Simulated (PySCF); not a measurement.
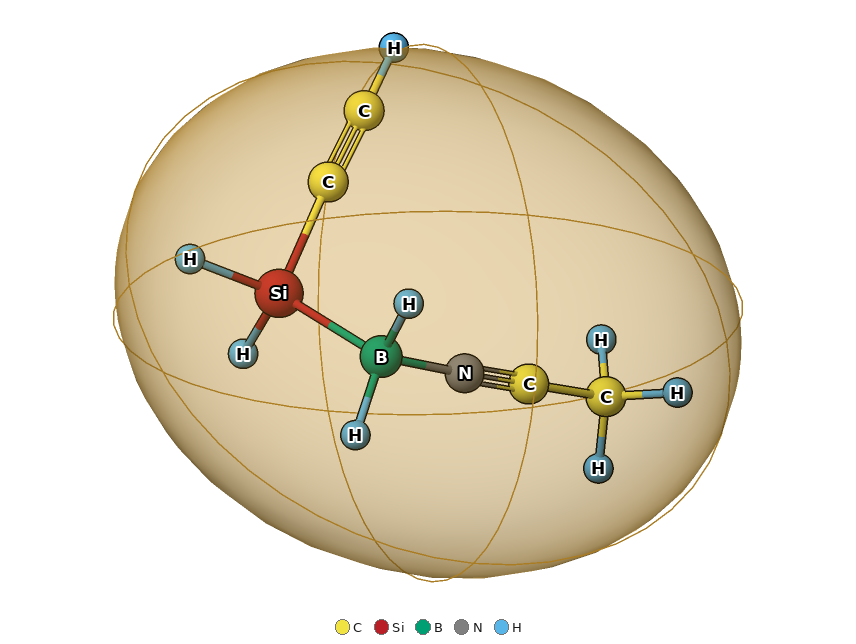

The ellipsoid shows the static dipole polarisability: its half-axes are proportional to the principal values. Computed geometry: GFN2-xTB optimisation. No frequency run is at hand to confirm it as a minimum. Level of theory: CAM-B3LYP/def2-SVPD (PySCF 2.14.0).

Question. How large and how anisotropic is the polarisability?

Answer. Principal values 77.2, 101.8, 123.7 bohr³; mean 100.9 bohr³ (14.95 Å³); anisotropy 40.3 bohr³, so the longest axis is 1.60 times the shortest.

The geometry is semi-empirical. Around B, Si such bond lengths and angles can be off by a tenth of an ångström or more and by several degrees, and values that hang on the shape move with them.

Timing: the TDDFT CAM-B3LYP/def2-SVPD run behind this (15 atoms in its input) took 36 s of wall time on one thread of Arm Neoverse V2, with a peak memory of 0.95 GiB. The host was shared with other jobs.
